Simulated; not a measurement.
CH7GeN

Input

```
crystal:
  periodic: [false, false, false]
  atoms:
    - { symbol: Ge, position_ang: [-0.405859, -0.006549, 0.735039] }
    - { symbol: "N", position_ang: [1.438365, -0.328877, 0.50958] }
    - { symbol: C, position_ang: [-0.779192, 0.085259, -1.163817] }
    - { symbol: H, position_ang: [0.215728, -0.210411, -1.482638] }
    - { symbol: H, position_ang: [-0.761584, 1.276583, 1.527373] }
    - { symbol: H, position_ang: [-0.989164, -1.229153, 1.466716] }
    - { symbol: H, position_ang: [1.947664, -0.512896, 1.372875] }
    - { symbol: H, position_ang: [1.888192, 0.48039, 0.080645] }
    - { symbol: H, position_ang: [-1.520358, -0.63892, -1.515556] }
    - { symbol: H, position_ang: [-1.033693, 1.084673, -1.530119] }
basis:
  gaussian: { orbitals: def2-SVP }
hamiltonian:
  xc: pbe0
  dispersion: d4
relax:
  f_tol: 0.03
  max_steps: 50
output:
  orbitals: {}
```

Command:

```sh
dft run input.yaml --threads 2 --pin off --max-ram 3072MiB --backend cpu --events-out ev --progress --plain --runs-dir out
```

The fields are those of the relaxed geometry.

Theory: RKS PBE0-D4/def2-SVP.

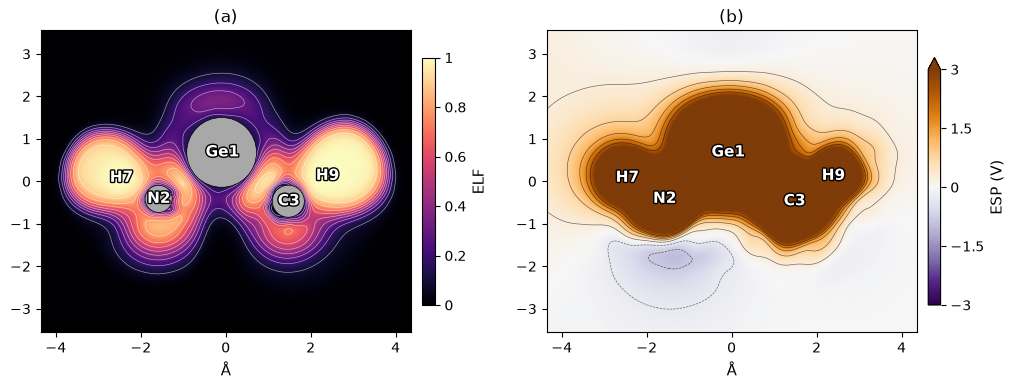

Figure 1. (a) ELF; (b) molecular electrostatic potential on the plane of atoms N2, Ge1 and C3. Grey discs cover the atomic cores in the ELF map.

### What do the fields say about this system?

Atoms in the plane: Ge, N, C and H. Ge–N (1.84 Å): the ELF peaks at about 0.90 in the valence shell of N, 0.7 Å from its nucleus, and is about 0.45 at the midpoint. C–Ge (1.95 Å): the ELF peaks at about 0.95 in the valence shell of C, 0.7 Å from its nucleus, and is about 0.70 at the midpoint. N–H (1.02 Å): the ELF climbs to about 1 towards the hydrogen, as it does in any bond to H (a covalent bond by its length). C–H (1.10 Å): the ELF climbs to about 1 towards the hydrogen: an ordinary covalent bond to hydrogen. In this plane, outside the dense part of the molecule, the potential is most negative (−1.0 V) near N2.

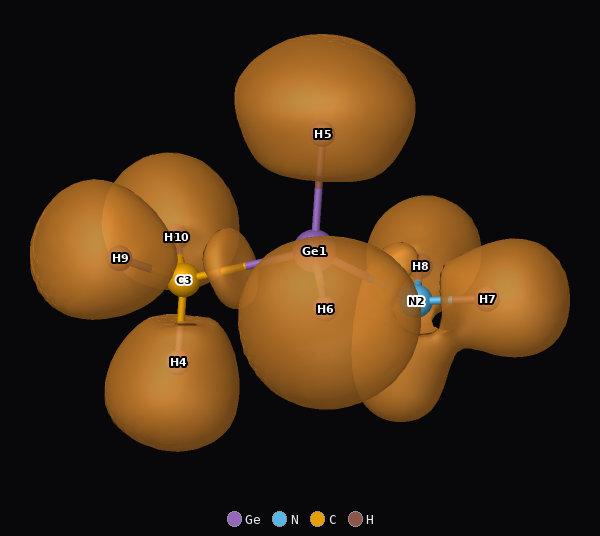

Figure 2. Isosurface of the electron localisation function at 0.8 (orange), seen from one side. Core shells and regions of very low density are left out.

### What do the ELF domains correspond to?

The ELF exceeds this value in five regions around hydrogen nuclei, one lobe of the valence shell of C pointing towards Ge (polar bonds) and one joined region spread over several atoms (H, N), in which their bonds and any lone pairs are merged.

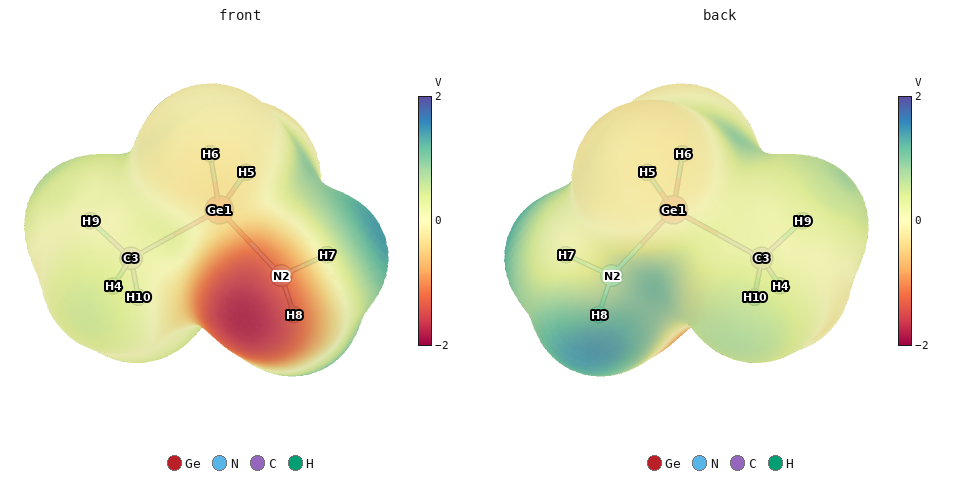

Figure 3. The electrostatic potential painted on the density surface at 0.002 e/bohr³, seen from the front and from behind; red is negative and blue positive.

### Describe the electrostatic potential map.

The most negative region (about −1.8 V, or −42 kcal/mol for a unit charge) lies over N2, the most positive (about +1.4 V, or +32 kcal/mol for a unit charge) over H7 and H8. N2 is a likely acceptor of a hydrogen bond.

Cost: the PBE0-D4/def2-SVP relaxation behind this (10 atoms in its input) took 37 s of wall time on 2 threads of Arm Neoverse V1, with a peak memory of 0.2 GiB. The host was shared with other jobs. The program was a development build.
